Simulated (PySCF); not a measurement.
Run report: CF2 (charge +1), geometry relaxation

The run: geometry relaxation of CF2, charge +1, multiplicity 2. Method and program: BP86/def2-SVP, UKS (PySCF 2.14.0).

The geometry comes from this level: PBE0-D4/def2-TZVP symmetrised.

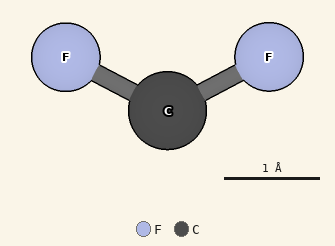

The structure as given in the input (ball-and-stick view, seen on its broad side). Bond lengths as drawn: C–F 1.21 Å.

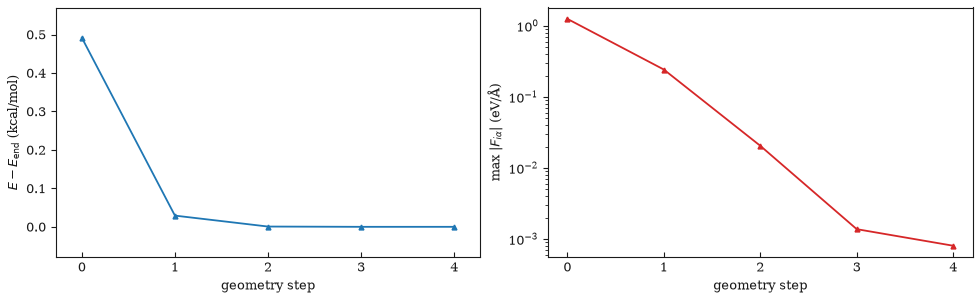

Progress of the relaxation, step by step (steps are counted from 0). The largest moves after the best rigid fit, 0.015 Å, are those of F1 and F3. Largest moves by element: F 0.015 Å, C 0.006 Å. Among the contacts that change: C2–F3 1.214 → 1.231 Å. Over 4 geometry steps the energy falls by 0.49 kcal/mol. Largest force component: 1.3 eV/Å at the start, 0.00081 eV/Å at the end. (Atoms are counted from 1 in the order of the input.)

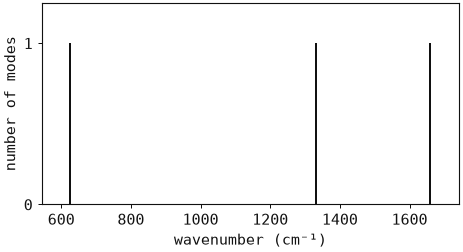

Harmonic vibrational wavenumbers from the force constants; neighbouring modes closer than 5 cm⁻¹ are counted in one stick. 3 modes from 626 to 1660 cm⁻¹, none imaginary.

The input that produced these results follows, with the program's output.

**The input (input.py)**
```python
from pyscf import gto, dft, symm
from pyscf.hessian import thermo
from pyscf.geomopt.geometric_solver import kernel as optimise

system = gto.M(
    atom=[
    ('F', (0.417639, 0.942049, 0.333977)),
    ('C', (0.314240, -0.252291, 0.145058)),
    ('F', (-0.616300, -0.782552, -0.425682)),
],
    basis='def2-svp',
    max_memory=1860,
    spin=1,
    verbose=3,
    charge=1,
)

mf = dft.UKS(system, xc='bp86')
mf.conv_tol = 1e-10
mf.grids.level = 4
converged, mol_eq = optimise(mf, maxsteps=80)
print('converged:', converged)
print(mol_eq.tostring())

mf.reset(mol_eq)
system = mol_eq
mf.kernel()
etot = mf.e_tot
print('Final energy', etot)
hess = mf.Hessian().kernel()
modes = thermo.harmonic_analysis(system, hess)
thermo.dump_normal_mode(system, modes)
symm.geom.TOLERANCE = 1e-3  # for the symmetry number
th = thermo.thermo(mf, modes['freq_au'], 298.15, 101325)
thermo.dump_thermo(system, th)
```

Launch command:
```bash
OMP_NUM_THREADS=1 python input.py
```

**Log**
```
[file] SyntaxWarning: invalid escape sequence '\W'
  S = {(paw_set(r)[0], bool(re.search(r"spin_orbit\W+true|paw_fr", str((r.get("files") or {}).get("input") or "")) or re.search("(?i)spin.orbit\W+(value\W+)?(true|yes)|value\W+spin-orbit", json.dumps(r.get("inputs"), default=str)))) for r in records}

#|     Arguments passed to driver run_optimizer():      |#
customengine              <pyscf.geomopt.geometric_solver.PySCFEngine object>
maxiter                   80
----------------------------------------------------------
Custom engine selected.
Bonds will be generated from interatomic distances less than 1.20 times sum of covalent radii
9 internal coordinates being used (instead of 9 Cartesians)
Internal coordinate system (atoms numbered from 1):
Distance 1-2
Distance 2-3
Angle 1-2-3
Translation-X 1-3
Translation-Y 1-3
Translation-Z 1-3
Rotation-A 1-3
Rotation-B 1-3
Rotation-C 1-3
<class 'geometric.internal.Distance'> : 2
<class 'geometric.internal.Angle'> : 1
<class 'geometric.internal.TranslationX'> : 1
<class 'geometric.internal.TranslationY'> : 1
<class 'geometric.internal.TranslationZ'> : 1
<class 'geometric.internal.RotationA'> : 1
<class 'geometric.internal.RotationB'> : 1
<class 'geometric.internal.RotationC'> : 1
> ===== Optimization Info: ====
> Job type: Energy minimization
> Maximum number of optimization cycles: 80
> Initial / maximum trust radius (Angstrom): 0.100 / 0.300
> Convergence Criteria:
> Will converge when all 5 criteria are reached:
>  |Delta-E| < 1.00e-06
>  RMS-Grad  < 3.00e-04
>  Max-Grad  < 4.50e-04
>  RMS-Disp  < 1.20e-03
>  Max-Disp  < 1.80e-03
> === End Optimization Info ===

Geometry optimization cycle 1
Cartesian coordinates (Angstrom)
 Atom        New coordinates             dX        dY        dZ
   F   0.417639   0.942049   0.333977    0.000000  0.000000  0.000000
   C   0.314240  -0.252291   0.145058    0.000000  0.000000  0.000000
   F  -0.616300  -0.782552  -0.425682    0.000000  0.000000  0.000000

WARN: Mole.unit (angstrom) is changed to Bohr

WARN: HOMO -0.220719822285172 >= LUMO -0.220719822285174

converged SCF energy = -237.108965039055  <S^2> = 0.7524281  2S+1 = 2.0024266
--------------- UKS_Scanner gradients ---------------
         x                y                z
0 F    -0.0028943163    -0.0243984741    -0.0042847776
1 C    -0.0158417528     0.0127167002    -0.0073126914
2 F     0.0187448484     0.0116784175     0.0115891432
----------------------------------------------
cycle 1: E = -237.108965039  dE = -237.109  norm(grad) = 0.041355
Step    0 : Gradient = 2.388e-02/2.494e-02 (rms/max) Energy = -237.1089650391
Hessian Eigenvalues: 5.00000e-02 5.00000e-02 5.00000e-02 ... 2.50000e-01 9.82751e-01 9.82759e-01

Geometry optimization cycle 2
Cartesian coordinates (Angstrom)
 Atom        New coordinates             dX        dY        dZ
   F   0.424069   0.953843   0.338622    0.006430  0.011794  0.004645
   C   0.315048  -0.252980   0.145550    0.000808 -0.000689  0.000492
   F  -0.623817  -0.793551  -0.430555   -0.007517 -0.010999 -0.004873
converged SCF energy = -237.109702042228  <S^2> = 0.75254257  2S+1 = 2.002541
--------------- UKS_Scanner gradients ---------------
         x                y                z
0 F     0.0006618081    -0.0047246376    -0.0001510084
1 C    -0.0047158015     0.0037906264    -0.0021761101
2 F     0.0040615630     0.0009298955     0.0023202997
----------------------------------------------
cycle 2: E = -237.109702042  dE = -0.000737003  norm(grad) = 0.00932045
Step    1 : Displace = 1.161e-02/1.419e-02 (rms/max) Trust = 1.000e-01 (=) Grad = 5.381e-03/6.430e-03 (rms/max) E (change) = -237.1097020422 (-7.370e-04) Quality = 1.151
Hessian Eigenvalues: 4.99987e-02 5.00000e-02 5.00000e-02 ... 2.58244e-01 7.94865e-01 9.82755e-01

Geometry optimization cycle 3
Cartesian coordinates (Angstrom)
 Atom        New coordinates             dX        dY        dZ
   F   0.421715   0.955168   0.337200   -0.002355  0.001325 -0.001422
   C   0.319296  -0.256434   0.147633    0.004247 -0.003454  0.002083
   F  -0.626011  -0.791261  -0.430944   -0.002193  0.002290 -0.000389
converged SCF energy = -237.109747400378  <S^2> = 0.75258025  2S+1 = 2.0025786
--------------- UKS_Scanner gradients ---------------
         x                y                z
0 F    -0.0003433085    -0.0000843777    -0.0001929639
1 C     0.0003925536    -0.0003194931     0.0001808661
2 F    -0.0000401008     0.0003995155     0.0000025866
----------------------------------------------
cycle 3: E = -237.1097474  dE = -4.53581e-05  norm(grad) = 0.000782515
Step    2 : Displace = 4.223e-03/5.931e-03 (rms/max) Trust = 1.414e-01 (+) Grad = 4.518e-04/5.375e-04 (rms/max) E (change) = -237.1097474004 (-4.536e-05) Quality = 0.903
Hessian Eigenvalues: 4.99792e-02 5.00000e-02 5.00000e-02 ... 3.09141e-01 7.28594e-01 9.82755e-01

Geometry optimization cycle 4
Cartesian coordinates (Angstrom)
 Atom        New coordinates             dX        dY        dZ
   F   0.422554   0.955598   0.337514    0.000839  0.000429  0.000313
   C   0.318475  -0.255811   0.147376   -0.000820  0.000623 -0.000257
   F  -0.626299  -0.792184  -0.430721   -0.000289 -0.000923  0.000224
converged SCF energy = -237.109748547584  <S^2> = 0.75257956  2S+1 = 2.0025779
--------------- UKS_Scanner gradients ---------------
         x                y                z
0 F     0.0000108892     0.0000268261     0.0000142573
1 C     0.0000019275    -0.0000092800     0.0000001879
2 F    -0.0000040029    -0.0000220788    -0.0000235398
----------------------------------------------
cycle 4: E = -237.109748548  dE = -1.14721e-06  norm(grad) = 4.67865e-05
Step    3 : Displace = 9.773e-04/9.960e-04 (rms/max) Trust = 2.000e-01 (+) Grad = 2.701e-05/3.252e-05 (rms/max) E (change) = -237.1097485476 (-1.147e-06) Quality = 0.927
Hessian Eigenvalues: 4.93205e-02 5.00000e-02 5.00000e-02 ... 3.16982e-01 7.38709e-01 9.82760e-01

Geometry optimization cycle 5
Cartesian coordinates (Angstrom)
 Atom        New coordinates             dX        dY        dZ
   F   0.422613   0.955638   0.337341    0.000059  0.000041 -0.000172
   C   0.318396  -0.255780   0.147463   -0.000079  0.000031  0.000087
   F  -0.626554  -0.792114  -0.430352   -0.000254  0.000070  0.000369
converged SCF energy = -237.109748553655  <S^2> = 0.75257942  2S+1 = 2.0025778
--------------- UKS_Scanner gradients ---------------
         x                y                z
0 F    -0.0000002332    -0.0000018003     0.0000050359
1 C     0.0000018837     0.0000023445     0.0000014292
2 F     0.0000070922    -0.0000051641    -0.0000156782
----------------------------------------------
cycle 5: E = -237.109748554  dE = -6.07105e-09  norm(grad) = 1.90399e-05
Step    4 : Displace = 2.835e-05/3.326e-05 (rms/max) Trust = 2.828e-01 (+) Grad = 1.099e-05/1.797e-05 (rms/max) E (change) = -237.1097485537 (-6.071e-09) Quality = 0.621
Hessian Eigenvalues: 4.93205e-02 5.00000e-02 5.00000e-02 ... 3.16982e-01 7.38709e-01 9.82760e-01
Converged! =D

converged: True
F           0.42261290        0.95563831        0.33734121
C           0.31839610       -0.25578037        0.14746259
F          -0.62655350       -0.79211379       -0.43035210

WARN: HOMO -0.223465732531838 >= LUMO -0.223465732531841

converged SCF energy = -237.109748553694  <S^2> = 0.75257939  2S+1 = 2.0025777
Final energy -237.1097485536938
Mode                                 0                   1                   2
Irrep
Freq [cm^-1]                      626.0285           1330.2911           1660.1499
Reduced mass [au]                  16.4543             14.7571             13.4314
Force const [Dyne/A]                3.7994             15.3867             21.8106
Char temp [K]                     900.7156           1913.9927           2388.5861
Normal mode                   x     y     z       x     y     z       x     y     z
       0   F                 0.10  0.08  0.06    0.00 -0.11 -0.01    0.01  0.09  0.01
       1   C                -0.11  0.09 -0.05   -0.15  0.12 -0.07   -0.12 -0.20 -0.09
       2   F                -0.03 -0.13 -0.03    0.09  0.04  0.06    0.07  0.04  0.04
temperature 298.1500 [K]
pressure 101325.00 [Pa]
Rotational constants [GHz] 168.69497 11.21289 10.51404
Symmetry number 2
Zero-point energy (ZPE) 0.00824 [Eh]   21631.291 [J/mol]
                           tot       elec      trans        rot        vib
Entropy [J/mol/K]       244.380      5.763    157.537     79.251      1.828
Cv [J/mol/K]             29.769      0.000     12.472     12.472      4.826
Cp [J/mol/K]             38.083      0.000     20.786     12.472      4.826
Internal energy [J/mol]                      3718.434   3718.434  22047.663
Internal energy [Eh]   -237.09852  -237.10975
Enthalpy [J/mol]                             6197.391   3718.434  22047.663
Enthalpy [Eh]          -237.09757
Gibbs free energy [J/mol]                  -40772.357 -19910.348  21502.528
Gibbs free energy [Eh] -237.12533
```

**Trajectory as extended XYZ (Å, eV, eV/Å), 5 frames, from step=0 to step=4**
```
3
Properties=species:S:1:pos:R:3:forces:R:3 step=0 energy=-6452.06363
F     0.4176    0.9420    0.3340    0.1488   1.2546   0.2203
C     0.3142   -0.2523    0.1451    0.8146  -0.6539   0.3760
F    -0.6163   -0.7826   -0.4257   -0.9639  -0.6005  -0.5959
3
Properties=species:S:1:pos:R:3:forces:R:3 step=1 energy=-6452.08368
F     0.4241    0.9538    0.3386   -0.0340   0.2430   0.0078
C     0.3150   -0.2530    0.1456    0.2425  -0.1949   0.1119
F    -0.6238   -0.7936   -0.4306   -0.2089  -0.0478  -0.1193
3
Properties=species:S:1:pos:R:3:forces:R:3 step=2 energy=-6452.08492
F     0.4217    0.9552    0.3372    0.0177   0.0043   0.0099
C     0.3193   -0.2564    0.1476   -0.0202   0.0164  -0.0093
F    -0.6260   -0.7913   -0.4309    0.0021  -0.0205  -0.0001
3
Properties=species:S:1:pos:R:3:forces:R:3 step=3 energy=-6452.08495
F     0.4226    0.9556    0.3375   -0.0006  -0.0014  -0.0007
C     0.3185   -0.2558    0.1474   -0.0001   0.0005   0.0000
F    -0.6263   -0.7922   -0.4307    0.0002   0.0011   0.0012
3
Properties=species:S:1:pos:R:3:forces:R:3 step=4 energy=-6452.08495
F     0.4226    0.9556    0.3373    0.0000   0.0001  -0.0003
C     0.3184   -0.2558    0.1475   -0.0001  -0.0001  -0.0001
F    -0.6266   -0.7921   -0.4304   -0.0004   0.0003   0.0008
```

**Results in brief**

| quantity | value |
| --- | --- |
| outcome | converged |
| total energy | −237.109749 hartree |
| basis functions | 42 |
| ⟨S²⟩ | 0.753 |
| zero-point energy | 0.008239 hartree |
| wavenumbers, lowest and highest | 626 and 1660 cm⁻¹ |
| hardware | 1 thread of Arm Neoverse V2, 112 GiB of memory available, shared host |
| wall time | 44 s |
| peak memory | 0.79 GiB |

**Remarks**

Further notes kept with the run: dipole of an ion depends on the origin.
